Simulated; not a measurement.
# Si on the Ta(100) surface

Si atoms on one face of a Ta(100) slab of five planes, one for every nine atoms of the outermost plane. The atoms were relaxed with PBE. Deeper planes are drawn paler.

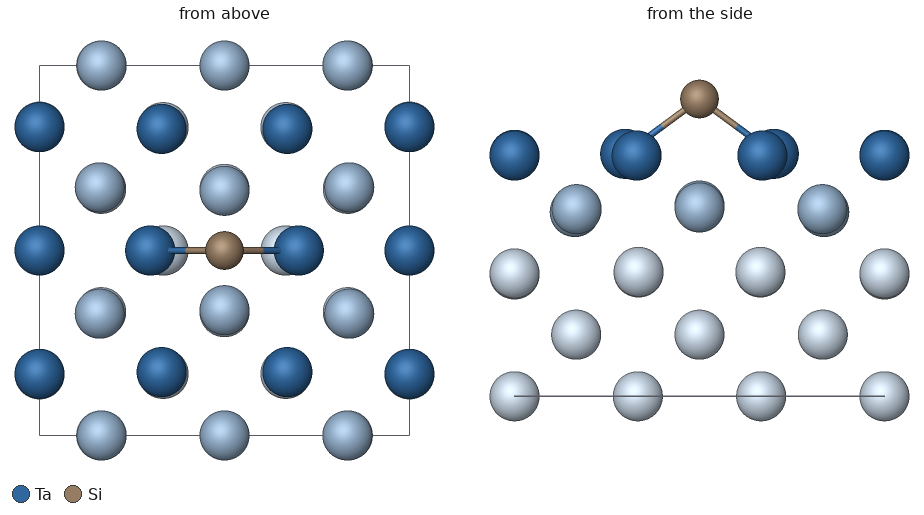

Each Si sits on a bridge between two atoms, 1.50 Å above the outermost plane of Ta, with Si–Ta distances of 2.48 Å. Whether another site would be lower in energy isn't told by this run.

Measured cost: 34 min on 4 threads of Arm Neoverse V1, shared host (relaxation of atoms, PBE, Ta45Si, 46 atoms, k-mesh 3×3×1, cutoff 420 eV).
